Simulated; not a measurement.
## Ca3PbS (model cell, started as antiperovskite), mode at q = (-0.5, -0.5, -0.5) of 75.7i cm⁻¹, pattern of space group no. 167: energy from the parent against largest atomic shift, fitted and tested on a withheld row

System: Ca3PbS (model cell, started as antiperovskite), mode at q = (-0.5, -0.5, -0.5) of 75.7i cm⁻¹, pattern of space group no. 167, 2 Pb, 2 S and 6 Ca in the cell. Cell as run: a = 7.341, b = 7.341, c = 7.341 Å, angles 90.0, 60.0, 60.0°, 10 atoms. From the study “Ca3PbS (model cell, started as antiperovskite): a soft mode frozen in”.

Method: DFT LDA, scalar-relativistic, plane waves, PAW; PAW set soft_1. Settings shared by all rows: cutoff 420 eV. Of the 4 patterns followed to their end from this parent, this one ends 1.85 meV/atom above the lowest, Imma. Another end point lies within 1 meV/atom; how such a difference moves with mesh and cutoff was not tested. Each path keeps the symmetry of its pattern, so a lower phase may lie along a pattern not tried. Spin-orbit coupling is left out, which can matter for the heavy elements here. A phonon run warned that its eigensolver left some bands unconverged in a pass.

The table, with one value held back:

```
largest atomic shift (Å)  energy from the parent (meV/atom)
                       0                               0.00
                    0.04                              -0.41
                    0.08                              -1.63
                    0.14                                  ?
                    0.22                             -11.54
                    0.32                             -22.21
                    0.45                             -35.38
                     0.6                             -37.34
```

Q: Choose a law, fit it, and give the withheld energy from the parent (largest atomic shift = 0.14 Å).

**Law.** Measured from the parent, where it is zero, the energy is expanded in even powers of the amplitude, as for a mode whose two signs are alike. In symbols, E = c2 u² + c4 u⁴ + c6 u⁶, with energy from the parent in meV/atom.

**Fit.** Least squares on 6 rows gives c2 = -257.476, c4 = 384.925 and c6 = 117.143.

```
largest atomic shift (Å)  computed      fit  computed − fit
                    0.04     -0.41   -0.411           0.001
                    0.08     -1.63   -1.632           0.002
                    0.22    -11.54  -11.547           0.007
                    0.32    -22.21  -22.204          -0.006
                    0.45    -35.38  -35.382           0.002
                     0.6    -37.34  -37.340           0.000
```

The quadratic term is negative, so the parent is unstable along this mode; the fit's minimum lies at u = 0.543 Å, 39.5 meV/atom down.

**Prediction.** At largest atomic shift = 0.14 Å the law predicts -4.898 meV/atom. The computed value is -4.90 meV/atom, within one unit of its last digit of the prediction. The row lies between fitted rows, so this is an interpolation. The miss is of the size of the rounding of the printed values.

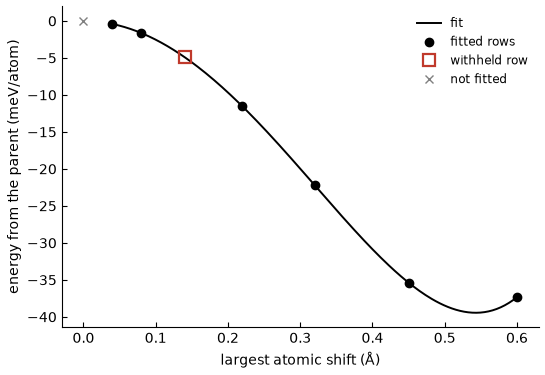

The rows, the fitted law and the withheld row.

Wall times in the study that this comes from, which may hold more runs than are used here (LDA, Ca3PbS, cutoff 420 eV), all on 8 threads of Intel Xeon 6975P-C (Granite Rapids), shared host:

| run | atoms | k-mesh | q-mesh | runs | wall time |
| --- | --- | --- | --- | --- | --- |
| SCF | 5 | 4×4×4 | – | 1 | 0.83 s |
| cell relaxation | 5 | 6×6×6 | – | 1 | 6.4 s |
| cell relaxation | 5 | 8×8×8 | – | 2 | 2.9 to 3.2 s each |
| DFPT phonons | 5 | 8×8×8 | – | 1 | 32 s |
| DFPT phonons | 5 | 8×8×8 | 2×2×2 | 1 | 2.3 min |
| SCF | 10 | 8×6×6 | – | 8 | 6.5 to 7.4 s each |
| cell relaxation | 10 | 8×6×6 | – | 1 | 30 s |
| cell relaxation | 10 | 6×6×8 | – | 1 | 14 s |
| DFPT phonons | 10 | 6×6×8 | – | 1 | 3.2 min |
| SCF | 10 | 8×8×8 | – | 16 | 3.5 to 9.2 s each |
| cell relaxation | 10 | 8×8×8 | – | 2 | 14 to 37 s each |
| DFPT phonons | 10 | 8×8×8 | – | 1 | 12 min |

[Logs are printed without paths, hosts, clocks, repeated set-up lines and the standing remarks that a program may print on its own settings, such as how far it seeks lower states.]

[Hosts, paths, dates, database ids (printed as entryN), source tags and the programs' standing remarks are cut or masked in the printed files.]
